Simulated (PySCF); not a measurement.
**AtN (triplet): density, localisation and related maps**

| atom | x (Å) | y (Å) | z (Å) |
| --- | --- | --- | --- |
| At | 0.0000 | 0.0000 | -0.1327 |
| N | 0.0000 | 0.0000 | 1.9903 |

Core potentials replace the inner electrons of At.

Theory: PBE0/def2-SVP, non-relativistic Hamiltonian with scalar-relativistic core potentials where named, at a bond length of 2.123 Å in PySCF.

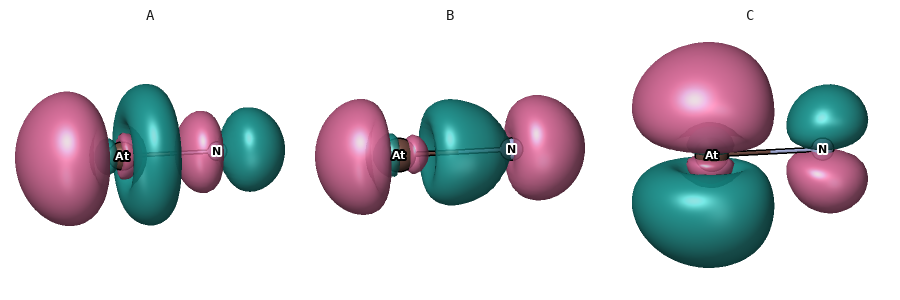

Figure 1. Three frontier α-spin orbitals, each drawn at the value that holds 80 % of its norm (teal and pink are the two phases), in no order; of a degenerate pair one member is drawn.

### Label each orbital by symmetry, say whether it is occupied, and order them by energy.

Orbital B: σ, occupied in this spin, −10.24 eV; shared between the atoms (At 40 %, N 60 %).
Orbital C: π, occupied in this spin, −7.36 eV; mainly on At (80 %).
Orbital A: σ, empty in this spin, −2.19 eV; shared between the atoms (At 65 %, N 35 %).

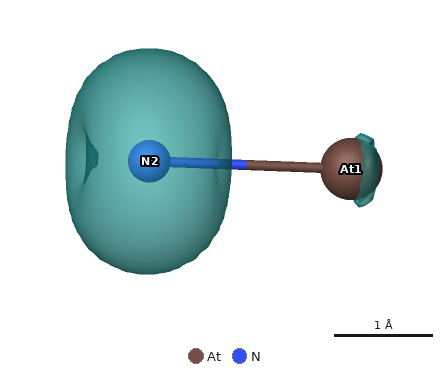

Figure 2. Isosurfaces of the spin density at +0.06 (teal) and −0.06 e/Å³ (pink), seen from one side.

### Which atoms carry the spin?

The unpaired spin (2 electrons) lies mostly on N2 (about 1.8) and At1 (about 0.2), in electrons by Hirshfeld's partition. Only one sign reaches the isovalue.

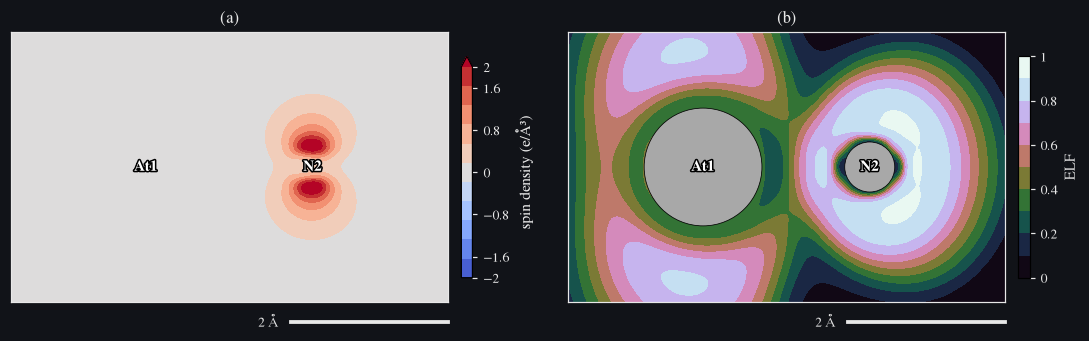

Figure 3. (a) spin density; (b) ELF on a plane that holds the molecular axis. Grey discs cover the atomic cores in the ELF map.

### Interpret the plot.

The section cuts through At and N sites. At–N (2.12 Å): the ELF peaks at about 0.80 between the atoms; a shared electron pair. The ELF also peaks beside At1 and N2, away from the bonds: non-bonding electrons, paired or unpaired.
